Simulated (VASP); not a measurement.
# The low-index faces of Pd, part 2 of 4

Which face of Pd is cheapest, and which holds its electrons hardest?

VASP 6.6.1; PBEsol; plane waves and PAW (Pd).

So far. Step 3 (The bulk reference, job self-consistent run, k-mesh …): The run ends at a pressure of -0.55 GPa.

## 4. Relaxing the slab, 7 atoms, face Pd(111)

System of this step: Pd(111). The cell holds 7 atoms: 7 Pd. Its edges and angles: a = 2.738 Å, b = 2.738 Å, c = 28.412 Å, α = 90.0°, β = 90.0°, γ = 60.0°. It derives from Pd. 7 layers of fcc Pd, cut at this functional's lattice. Vacuum lies along c.

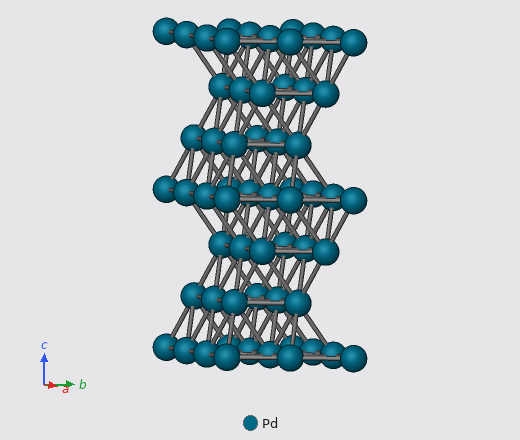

The cell of this step (palladium blue). 3×2×1 cells are drawn. Some periodic images of atoms are drawn too.

All atoms relax at the fixed cell.

Input file INCAR:

```
SYSTEM = Pd
PREC = Normal
ENCUT = 320
EDIFF = 1E-05
NELM = 120
ISMEAR = 1
SIGMA = 0.15
LREAL = .FALSE.
ALGO = Fast
GGA = PS
NBANDS = 43
LASPH = .TRUE.
LORBIT = 11
LWAVE = .FALSE.
LCHARG = .FALSE.
KPAR = 4
IBRION = 2
NSW = 40
ISIF = 2
EDIFFG = -0.03
POTIM = 0.4
MAXMIX = 40
```

Input file POSCAR:

```
Pd
1.0
    2.7377071689      0.0000000000      0.0000000000
    1.3688535844      2.3709239564      0.0000000000
    0.0000000000      0.0000000000     28.4119712577
Pd
7
Direct
    0.0000000000      0.0000000000      0.2639732400
    0.3333333300      0.3333333300      0.3426488200
    0.6666666700      0.6666666700      0.4213244100
    0.0000000000      0.0000000000      0.5000000000
    0.3333333300      0.3333333300      0.5786755900
    0.6666666700      0.6666666700      0.6573511800
    0.0000000000      0.0000000000      0.7360267600
```

Input file KPOINTS:

```
Automatic mesh
0
Gamma
15 15 1
0 0 0
```

Potentials, in the order of the species: Pd (PBE family, release 64).

The run is started by

```console
> mpirun -np 4 vasp_std
```

The log of the run:

```text
[banner, memory and clock lines left out]
running    4 mpi-ranks, on    1 nodes
 distrk:  each k-point on    1 cores,    4 groups
 distr:  one band on    1 cores,    1 groups

 POSCAR found type information on POSCAR Pd
 POSCAR found :  1 types and       7 ions
 [... a notice as in an earlier step ...]

 LDA part: xc-table for (Slater+PW92), standard interpolation
 POSCAR, INCAR and KPOINTS ok, starting setup
 FFT: planning ... GRIDC
 FFT: planning ... GRID_SOFT
 FFT: planning ... GRID
 WAVECAR not read
 entering main loop
       N       E                     dE             d eps       ncg     rms          rms(c)
DAV:   1     0.352777732127E+03    0.35278E+03   -0.26800E+04  2365   0.102E+03
DAV:   2    -0.276182308504E+02   -0.38040E+03   -0.36420E+03  2652   0.270E+02
DAV:   3    -0.423974097265E+02   -0.14779E+02   -0.13769E+02  2666   0.503E+01
DAV:   4    -0.429347396780E+02   -0.53733E+00   -0.48960E+00  2701   0.892E+00
DAV:   5    -0.429481721082E+02   -0.13432E-01   -0.13427E-01  2622   0.149E+00    0.214E+01
RMM:   6    -0.405618106803E+02    0.23864E+01   -0.74287E+00  2338   0.152E+01    0.976E+00
RMM:   7    -0.447487750002E+02   -0.41870E+01   -0.21772E+00  2334   0.636E+00    0.184E+01
RMM:   8    -0.407287489342E+02    0.40200E+01   -0.10585E+00  2333   0.476E+00    0.662E+00
RMM:   9    -0.415682718104E+02   -0.83952E+00   -0.10127E+00  2338   0.450E+00    0.980E+00
RMM:  10    -0.408257213019E+02    0.74255E+00   -0.50468E-01  2333   0.346E+00    0.594E+00
RMM:  11    -0.405827108808E+02    0.24301E+00   -0.13411E-01  2334   0.185E+00    0.444E+00
RMM:  12    -0.404267157239E+02    0.15600E+00   -0.51535E-02  2338   0.924E-01    0.148E+00
RMM:  13    -0.404169027955E+02    0.98129E-02   -0.15514E-02  2337   0.565E-01    0.764E-01
RMM:  14    -0.404135013165E+02    0.34015E-02   -0.19950E-03  2335   0.222E-01    0.324E-01
RMM:  15    -0.404127195154E+02    0.78180E-03   -0.71579E-04  2350   0.109E-01    0.133E-01
RMM:  16    -0.404125382922E+02    0.18122E-03   -0.23238E-04  2325   0.648E-02    0.409E-02
RMM:  17    -0.404125094491E+02    0.28843E-04   -0.12357E-04  2130   0.460E-02    0.588E-02
RMM:  18    -0.404125424701E+02   -0.33021E-04   -0.59336E-05  1836   0.310E-02    0.153E-02
RMM:  19    -0.404126845902E+02   -0.14212E-03   -0.29361E-05  1527   0.164E-02    0.208E-02
RMM:  20    -0.404127797635E+02   -0.95173E-04   -0.23803E-05  1457   0.148E-02    0.909E-03
RMM:  21    -0.404128330470E+02   -0.53283E-04   -0.10504E-05  1350   0.107E-02    0.730E-03
RMM:  22    -0.404128709330E+02   -0.37886E-04   -0.31547E-06  1284   0.677E-03    0.343E-03
RMM:  23    -0.404128979752E+02   -0.27042E-04   -0.95959E-07   558   0.391E-03    0.362E-03
RMM:  24    -0.404129114680E+02   -0.13493E-04   -0.96861E-07   697   0.414E-03    0.241E-03
RMM:  25    -0.404129169873E+02   -0.55193E-05   -0.53056E-07   390   0.315E-03
   1 F= -.40412917E+02 E0= -.40410532E+02  d E =-.404129E+02
 curvature:   0.00 expect dE= 0.000E+00 dE for cont linesearch  0.000E+00
 trial: gam= 0.00000 g(F)=  0.475E-03 g(S)=  0.000E+00 ort = 0.000E+00 (trialstep = 0.100E+01)
 search vector abs. value=  0.475E-03
 bond charge predicted
       N       E                     dE             d eps       ncg     rms          rms(c)
DAV:   1    -0.404131498585E+02   -0.23839E-03   -0.10927E-01  2394   0.134E+00    0.533E-02
RMM:   2    -0.404132843017E+02   -0.13444E-03   -0.11924E-03  2341   0.198E-01    0.730E-02
RMM:   3    -0.404132596158E+02    0.24686E-04   -0.17354E-04  2314   0.736E-02    0.254E-02
RMM:   4    -0.404132525702E+02    0.70456E-05   -0.34075E-05  1610   0.320E-02
   2 F= -.40413253E+02 E0= -.40410899E+02  d E =-.335583E-03
 trial-energy change:   -0.000336  1 .order   -0.000287   -0.000475   -0.000099
 step:   1.1401(harm=  1.2637)  dis= 0.00293  next Energy=   -40.413260 (dE=-0.343E-03)
 reached required accuracy - stopping structural energy minimisation
```

Elapsed: 26 s, on 4 MPI ranks of AMD EPYC 7R43, shared host; peak memory 0.66 GiB; 99 s of CPU time.

From OUTCAR (step 4):

```text
  LATTYP: Found a hexagonal cell.
 ALAT       =     2.7377071689
 C/A-ratio  =    10.3780168970

 Subroutine GETGRP returns: Found 12 space group operations
 (whereof 12 operations were pure point group operations)

The static configuration has the point symmetry D_3d.

 Found     27 irreducible k-points:

   k-points           NKPTS =     27   k-points in BZ     NKDIM =     27   number of bands    NBANDS=     43

   dimension x,y,z NGX =    12 NGY =   12 NGZ =  126
   dimension x,y,z NGXF=    24 NGYF=   24 NGZF=  252

   ENCUT  =  320.0 eV  23.52 Ry    4.85 a.u.   3.99  3.99 41.44*2*pi/ulx,y,z

   NELECT =      70.0000    total number of electrons

 E-fermi :   3.0443

 k-point     1 :       0.0000    0.0000    0.0000
  band No.  band energies     occupation
    ...
     37       2.5559      2.00004
     38       2.8740      2.06814
     39       2.8740      2.06814
     40       3.0095      1.38086
     41       3.0095      1.38072
     42       3.9065     -0.00000
     43       4.2725     -0.00000

 k-point     2 :       0.0667    0.0000    0.0000
  band No.  band energies     occupation
    ...
     36       2.5173      2.00001
     37       2.5594      2.00005
     38       2.7059      2.00642
     39       2.8786      2.06569
     40       3.0175      1.29746
     41       3.4043     -0.00358
     42       4.4369     -0.00000
     43       4.8979     -0.00000

  Total       -2.8996357     -2.8996357     -0.5965010      0.0000000      0.0000000      0.0000000
  in kB      -25.1911520    -25.1911520     -5.1822188      0.0000000      0.0000000      0.0000000
  external PRESSURE =     -18.5215076 kB  Pullay stress =       0.0000000 kB

  energy-cutoff  :      320.00
  volume of cell :      184.42
      direct lattice vectors                 reciprocal lattice vectors
     2.737707169  0.000000000  0.000000000     0.365269161 -0.210888248  0.000000000
     1.368853584  2.370923956  0.000000000     0.000000000  0.421776497  0.000000000
     0.000000000  0.000000000 28.411971258     0.000000000  0.000000000  0.035196431

 POSITION                                       TOTAL-FORCE (eV/Angst)
 -----------------------------------------------------------------------------------
      4.10656      2.37092      7.49840        -0.000000     -0.000000     -0.009084
      1.36885      0.79031      9.73790         0.000000      0.000000      0.013993
      2.73771      1.58062     11.97059         0.000000     -0.000000      0.013657
      2.73771      0.00000     14.20599         0.000000     -0.000000      0.000000
      1.36885      0.79031     16.44138         0.000000     -0.000000     -0.013657
      2.73771      1.58062     18.67407         0.000000     -0.000000     -0.013993
      0.00000      0.00000     20.91357        -0.000000      0.000000      0.009084
 -----------------------------------------------------------------------------------
    total drift:                                0.000000      0.000000      0.000000

  FREE ENERGIE OF THE ION-ELECTRON SYSTEM (eV)
  ---------------------------------------------------
  free  energy   TOTEN  =       -40.4132525702 eV

  energy  without entropy=      -40.4061925401  energy(sigma->0) =      -40.41089923

 total charge
# of ion       s       p       d       tot
------------------------------------------
    1        0.470   0.370   8.473   9.313
    2        0.485   0.499   8.450   9.434
    3        0.491   0.503   8.455   9.449
    4        0.493   0.502   8.456   9.451
    5        0.491   0.503   8.455   9.449
    6        0.485   0.499   8.450   9.434
    7        0.470   0.370   8.473   9.313
--------------------------------------------------
tot          3.385   3.245  59.213  65.843

[... 1 part as in an earlier step ...]

[... 7 further parts left out ...]
```

CONTCAR:

```
Pd
   1.00000000000000
     2.7377071689000001    0.0000000000000000    0.0000000000000000
     1.3688535844000000    2.3709239564000000    0.0000000000000000
     0.0000000000000000    0.0000000000000000   28.4119712576999994
  Pd
     7
Direct
     1.0000000000000000    1.0000000000000000    0.2639169029713796
     0.3333333300000021    0.3333333300000021    0.3427392413561650
     0.6666666699999979    0.6666666699999979    0.4213220269670762
     1.0000000000000000    0.0000000000000000    0.5000000000000000
     0.3333333300000021    0.3333333300000021    0.5786779730329239
     0.6666666699999979    0.6666666699999979    0.6572607586438350
     0.0000000000000000    0.0000000000000000    0.7360830970286204
```

The run keeps the 12 symmetry operations of its start, so it cannot find a distortion of lower symmetry.

No atom moved by 0.005 Å in the relaxation.

This step gave:

```yaml
electronic_cycles: 29
electrons: 70
free_energy_toten: -40.41 eV
energy_at_zero_smearing: -40.41 eV
fermi_energy: 3.044 eV
```

The run ended after 2 ionic steps, 0.000 eV below its first step, once the forces on the free atoms met EDIFFG = -0.03.

## 5. Potential and states of the slab, 7 atoms, face Pd(111)

A static run writes the electrostatic potential without exchange and correlation (LVHAR), which is flat in the vacuum and gives the level to count from. The dipole correction cancels the field that unlike faces would set up across the vacuum.

Input file INCAR:

```
SYSTEM = Pd
PREC = Normal
ENCUT = 320
EDIFF = 1E-06
NELM = 120
ISMEAR = 1
SIGMA = 0.15
LREAL = .FALSE.
ALGO = Fast
GGA = PS
NBANDS = 43
LASPH = .TRUE.
LORBIT = 11
LWAVE = .FALSE.
LCHARG = .TRUE.
KPAR = 4
IDIPOL = 3
LDIPOL = .TRUE.
DIPOL = 0.5 0.5 0.5
LVHAR = .TRUE.
LVACPOTAV = .TRUE.
NEDOS = 1500
```

Input file POSCAR:

```
Pd
1.0
    2.7377071689      0.0000000000      0.0000000000
    1.3688535844      2.3709239564      0.0000000000
    0.0000000000      0.0000000000     28.4119712577
Pd
7
Direct
    0.0000000000      0.0000000000      0.2639169030
    0.3333333300      0.3333333300      0.3427392414
    0.6666666700      0.6666666700      0.4213220270
    0.0000000000      0.0000000000      0.5000000000
    0.3333333300      0.3333333300      0.5786779730
    0.6666666700      0.6666666700      0.6572607586
    0.0000000000      0.0000000000      0.7360830970
```

KPOINTS is that of step 4.

The run is started by

```console
> mpirun -np 4 vasp_std
```

The log of the run:

```text
[... set-up lines as in an earlier step ...]
 entering main loop
       N       E                     dE             d eps       ncg     rms          rms(c)
DAV:   1     0.352742644310E+03    0.35274E+03   -0.26800E+04  2365   0.102E+03
DAV:   2    -0.276190469681E+02   -0.38036E+03   -0.36417E+03  2652   0.270E+02
DAV:   3    -0.423960238285E+02   -0.14777E+02   -0.13767E+02  2658   0.503E+01
DAV:   4    -0.429345435684E+02   -0.53852E+00   -0.49107E+00  2709   0.894E+00
DAV:   5    -0.429479995489E+02   -0.13456E-01   -0.13451E-01  2622   0.149E+00    0.214E+01
RMM:   6    -0.405611986723E+02    0.23868E+01   -0.74294E+00  2339   0.152E+01    0.975E+00
RMM:   7    -0.446733989914E+02   -0.41122E+01   -0.21413E+00  2436   0.631E+00    0.183E+01
RMM:   8    -0.407272116513E+02    0.39462E+01   -0.10430E+00  2485   0.472E+00    0.661E+00
RMM:   9    -0.415772210492E+02   -0.85001E+00   -0.10139E+00  2527   0.449E+00    0.982E+00
RMM:  10    -0.408093306385E+02    0.76789E+00   -0.49063E-01  2448   0.343E+00    0.587E+00
RMM:  11    -0.405758682162E+02    0.23346E+00   -0.12529E-01  2377   0.178E+00    0.435E+00
RMM:  12    -0.404249766747E+02    0.15089E+00   -0.48350E-02  2500   0.892E-01    0.137E+00
RMM:  13    -0.404176808103E+02    0.72959E-02   -0.15167E-02  2447   0.558E-01    0.797E-01
RMM:  14    -0.404136470558E+02    0.40338E-02   -0.23166E-03  2462   0.241E-01    0.279E-01
RMM:  15    -0.404130587523E+02    0.58830E-03   -0.67360E-04  2520   0.106E-01    0.131E-01
RMM:  16    -0.404128754682E+02    0.18328E-03   -0.23972E-04  2534   0.647E-02    0.409E-02
RMM:  17    -0.404128421614E+02    0.33307E-04   -0.11427E-04  2566   0.442E-02    0.497E-02
RMM:  18    -0.404128823471E+02   -0.40186E-04   -0.57184E-05  2561   0.296E-02    0.152E-02
RMM:  19    -0.404130314757E+02   -0.14913E-03   -0.30765E-05  2448   0.163E-02    0.207E-02
RMM:  20    -0.404131187426E+02   -0.87267E-04   -0.20928E-05  2293   0.139E-02    0.902E-03
RMM:  21    -0.404131720923E+02   -0.53350E-04   -0.10401E-05  2059   0.101E-02    0.592E-03
RMM:  22    -0.404132119575E+02   -0.39865E-04   -0.23057E-06  1622   0.599E-03    0.372E-03
RMM:  23    -0.404132378169E+02   -0.25859E-04   -0.12638E-06  1525   0.384E-03    0.320E-03
RMM:  24    -0.404132502462E+02   -0.12429E-04   -0.72310E-07  1390   0.241E-03    0.247E-03
RMM:  25    -0.404132555670E+02   -0.53208E-05   -0.45369E-07   992   0.171E-03    0.239E-03
RMM:  26    -0.404132565737E+02   -0.10067E-05   -0.14297E-07   675   0.125E-03    0.205E-03
RMM:  27    -0.404132568467E+02   -0.27299E-06   -0.69429E-08   485   0.106E-03
 -----------------------------------------------------------------------------
|                                                                             |
|           W    W    AA    RRRRR   N    N  II  N    N   GGGG   !!!           |
|           W    W   A  A   R    R  NN   N  II  NN   N  G    G  !!!           |
|           W    W  A    A  R    R  N N  N  II  N N  N  G       !!!           |
|           W WW W  AAAAAA  RRRRR   N  N N  II  N  N N  G  GGG   !            |
|           WW  WW  A    A  R   R   N   NN  II  N   NN  G    G                |
|           W    W  A    A  R    R  N    N  II  N    N   GGGG   !!!           |
|                                                                             |
|     Did not find any points to average over, which means that no vacuum     |
|     field-free region was found. Please increase the size of  your cell     |
|     in the dimension of the dipole correction to obtain accurate            |
|     workfunction values.                                                    |
|                                                                             |
 -----------------------------------------------------------------------------

   1 F= -.40413257E+02 E0= -.40410900E+02  d E =-.707073E-02
```

Wall time 24 s (4 MPI ranks); peak memory 0.65 GiB.

Parts of OUTCAR (step 5):

```text
   NELECT =      70.0000    total number of electrons

 dipolmoment           0.000000      0.000000     -0.000000 electrons x Angstroem

 E-fermi :   3.0434

 k-point     1 :       0.0000    0.0000    0.0000
  band No.  band energies     occupation
    ...
     37       2.5551      2.00004
     38       2.8730      2.06817
     39       2.8730      2.06817
     40       3.0086      1.38091
     41       3.0086      1.38079
     42       3.9061     -0.00000
     43       4.2721     -0.00000

  Total       -2.8621203     -2.8621203     -0.5594757      0.0000000      0.0000000      0.0000000
  in kB      -24.8652296    -24.8652296     -4.8605546      0.0000000      0.0000000      0.0000000
  external PRESSURE =     -18.1970046 kB  Pullay stress =       0.0000000 kB

 POSITION                                       TOTAL-FORCE (eV/Angst)
 -----------------------------------------------------------------------------------
      0.00000      0.00000      7.49840        -0.000000     -0.000000     -0.018107
      1.36885      0.79031      9.73790         0.000000      0.000000      0.028709
      2.73771      1.58062     11.97059         0.000000      0.000000      0.012728
      0.00000      0.00000     14.20599         0.000000      0.000000     -0.000000
      1.36885      0.79031     16.44138        -0.000000     -0.000000     -0.012728
      2.73771      1.58062     18.67407        -0.000000     -0.000000     -0.028709
      0.00000      0.00000     20.91357         0.000000      0.000000      0.018107
 -----------------------------------------------------------------------------------
    total drift:                                0.000000      0.000000      0.000000

  FREE ENERGIE OF THE ION-ELECTRON SYSTEM (eV)
  ---------------------------------------------------
  free  energy   TOTEN  =       -40.4132568467 eV

  energy  without entropy=      -40.4061861184  energy(sigma->0) =      -40.41089994

 vacuum level on the upper side and lower side of the slab         8.383         8.383

[... 7 parts as in an earlier step ...]

[... 10 further parts left out ...]
```

Numbers from this step:

```
electronic cycles                          : 27
Fermi energy                               : 3.043 eV
dipole moment                              : 0, 0, 0 e·Å
vacuum levels                              : 8.402, 8.402 eV
work functions of the upper and lower face : 5.359, 5.359 eV
```

The planar average of the electrostatic potential oscillates, so the rows of the table below give means over windows of 2.25 Å about each position, cut where the curve ends. Its maxima inside the range that stand out by 2 % of the span (Å: eV): 8.6: 1.24, 10.8: 1.02, 13.1: 1.07, 15.3: 1.07, 17.6: 1.02, 19.8: 1.24. Its minima: 7.6: -20.2, 9.7: -20.4, 12.0: -20.5, 14.2: -20.5, 16.5: -20.5, 18.7: -20.4, 20.9: -20.2.

Zero at the Fermi level. The planar average of the electrostatic potential by height; means over each step:

| height (Å) | planar average of the electrostatic potential (eV) |
| --- | --- |
| 1.12 | 5.36 |
| 3.38 | 5.36 |
| 5.62 | 4.09 |
| 7.88 | -9.60 |
| 10.12 | -9.87 |
| 12.38 | -9.89 |
| 14.62 | -9.88 |
| 16.88 | -9.90 |
| 19.12 | -9.77 |
| 21.38 | -8.30 |
| 23.62 | 5.25 |
| 25.88 | 5.36 |
| 28.12 | 5.36 |

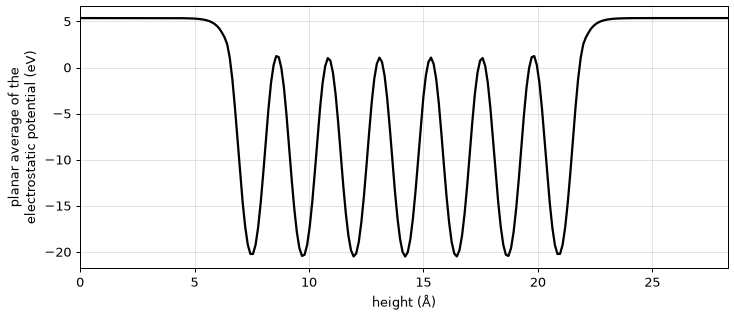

Planar average of the electrostatic potential, plotted against height.

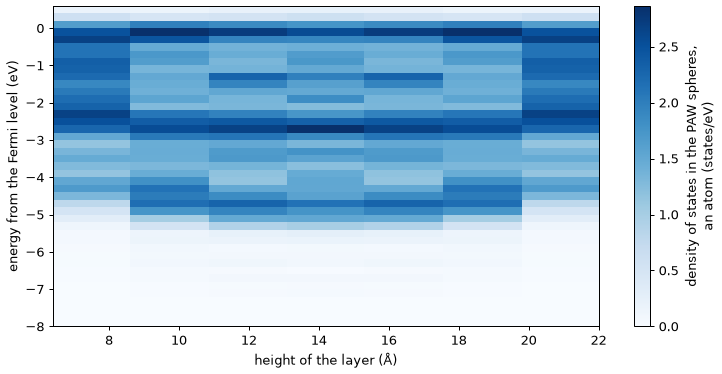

Density of states in the PAW spheres, an atom over height of the layer and energy from the Fermi level.

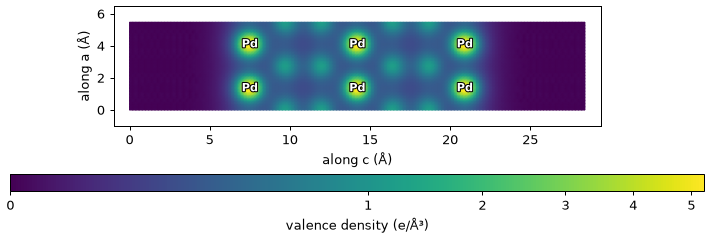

Valence density in the ca plane at fractional y = 0.000, with atoms of Pd within 0.2 Å of it. It is the smooth field of the valence electrons, not physical close to the nuclei. The map starts off the cell's origin, so that atoms lie inside it. The colour scale is stretched toward low values.

The map of layer states is cut here 0.5 eV above the Fermi level, so it leaves out the states above that.

The vacuum level lies 5.36 eV above the Fermi level at the upper face; both faces agree, as the slab has next to no dipole.

The program found no field-free point at its default tolerance, and its printed vacuum level lies off the flat part of the planar average, by -0.02 eV at the upper face; the levels here are read from the flat part.

On this mesh the fine structure of the density of states is sampling noise, and high empty states may be cut by the number of bands.

(Continued in part 3 of 4.)

[Lines on the potential files, build, host, timing and source positions are cut from VASP's logs without a mark.]

[Logs are printed without paths, hosts, clocks, repeated set-up lines and the standing remarks that a program may print on its own settings, such as how far it seeks lower states.]

[Hosts, paths, dates, database ids (printed as entryN), source tags and the programs' standing remarks are cut or masked in the printed files.]

[Runs that stopped without an error message from VASP are left out.]

[In band tables of VASP the shares of atoms and orbitals are scaled to a sum of 1 inside the atoms' spheres.]
